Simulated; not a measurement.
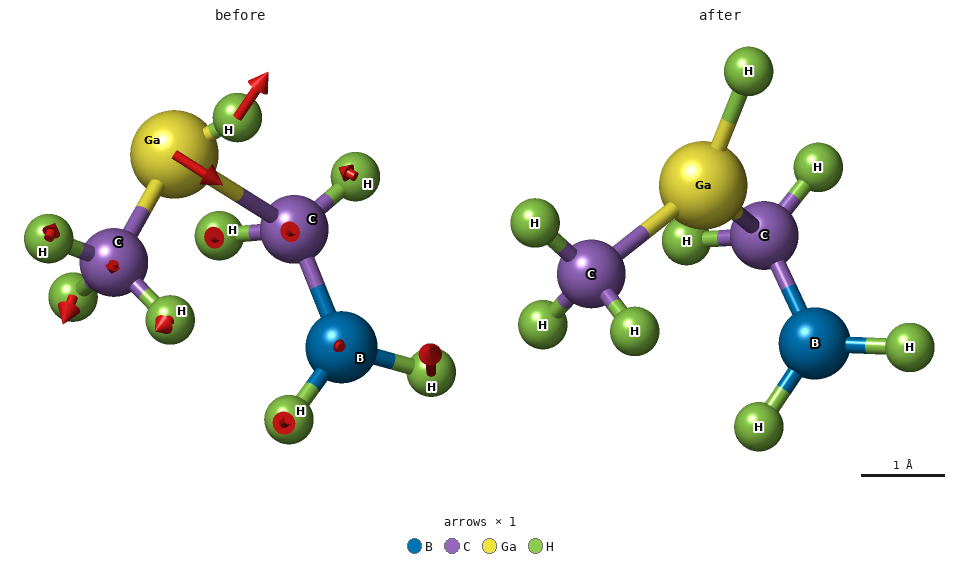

The structure of C2H8BGa (coarse preliminary run) before (left) and after (right) a relaxation, at one scale. The red arrows give the displacements, at their true length.

The picture is a ball-and-stick view, seen from a free direction.

The start comes from a force field.

The calculation used RKS PBE-D4/def2-SVP. Set-up: force threshold 0.03 eV/Å; at most 200 steps.

> Summarise the run.

The atom that moves furthest after the best rigid fit is an H atom (0.88 Å). Largest moves by element: H 0.88 Å, Ga 0.71 Å, C 0.33 Å, B 0.14 Å. Some distances before and after: Ga–H 0.984 → 1.584 Å, C–Ga 2.233 → 2.040 Å, C–Ga 1.858 → 1.972 Å, C–H 1.173 → 1.108 Å. Among the angles between lasting bonds that change: C–Ga–H 87.4° → 115.6°, Ga–C–H 86.2° → 111.6°, B–C–Ga 120.4° → 98.0°. The energy falls by 9.550 eV in 12 accepted moves (14 points after the start). Largest force component: 23 eV/Å at the start, 0.029 eV/Å at the end. The line search rejected the trial steps at points 11, 13 of the run, counted from 0. The run took 21 s on 4 threads of Arm Neoverse V1 (shared host).
